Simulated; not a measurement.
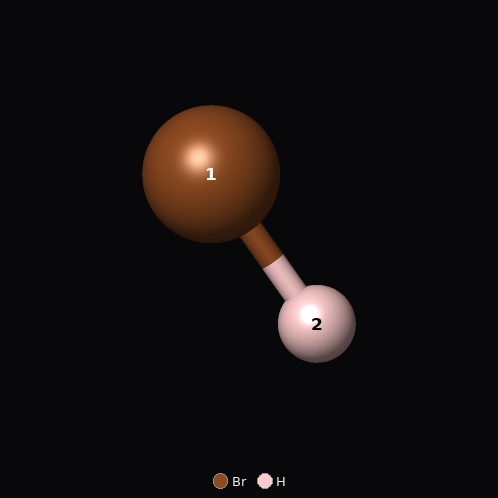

The atoms are numbered. The computed structure is the end point of a PBE0-D4/def2-TZVP optimisation. No frequency run is at hand to confirm it as a minimum.

Which atoms are bonded, and how long are the bonds?

```json
{"bond": "Br1–H2", "length (Å)": "1.421"}
```

Timing: the PBE0-D4/def2-TZVP relaxation behind this (2 atoms in its input) needed 1.5 s (wall time) on 2 threads (processor not recorded). The program was a development build.
